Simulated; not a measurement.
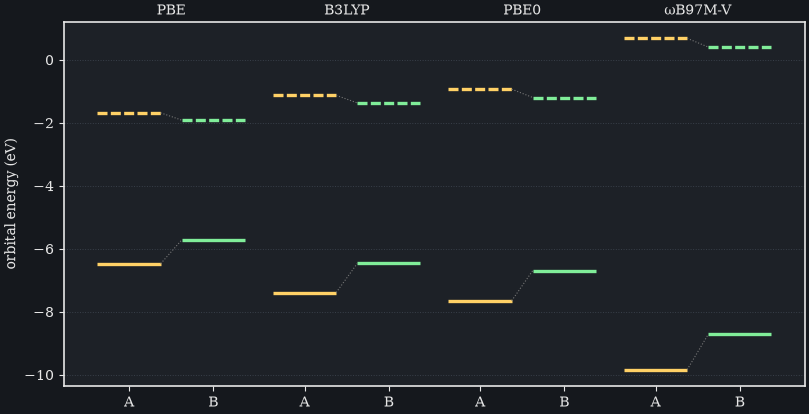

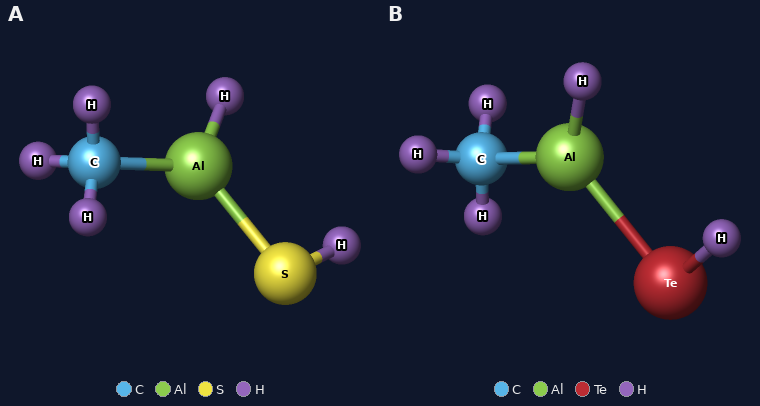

One change: A, CH₅AlS (SMILES [CH3][AlH][SH]), becomes B, CH₅AlTe (SMILES [CH3][AlH][TeH]). SH on Al is replaced by TeH. HOMO (solid) and LUMO (dashed) computed in def2-TZVPP at PBE0-D4/def2-TZVP geometries, both minima by their frequencies, gas phase. Empty levels above zero depend strongly on the basis.

> What does the change do to HOMO and LUMO?

PBE: the HOMO rises by 0.75 eV, the LUMO falls by 0.23 eV, and the separation goes from 4.79 to 3.81 eV. B3LYP: the HOMO rises by 0.92 eV, the LUMO falls by 0.24 eV, and the separation goes from 6.26 to 5.10 eV. PBE0: the HOMO rises by 0.96 eV, the LUMO falls by 0.27 eV, and the separation goes from 6.72 to 5.50 eV. ωB97M-V: the HOMO rises by 1.12 eV, the LUMO falls by 0.28 eV, and the separation goes from 10.52 to 9.12 eV.

> Do the functionals agree on the effect?

They agree on the direction for both levels; the HOMO shift lies between 0.75 and 1.12 eV and the LUMO shift between −0.28 and −0.23 eV, while the separations themselves differ by up to 5.7 eV between functionals.

Known limits of this run: core potentials past krypton; spin-orbit coupling is left out, and with Te it can shift these values.
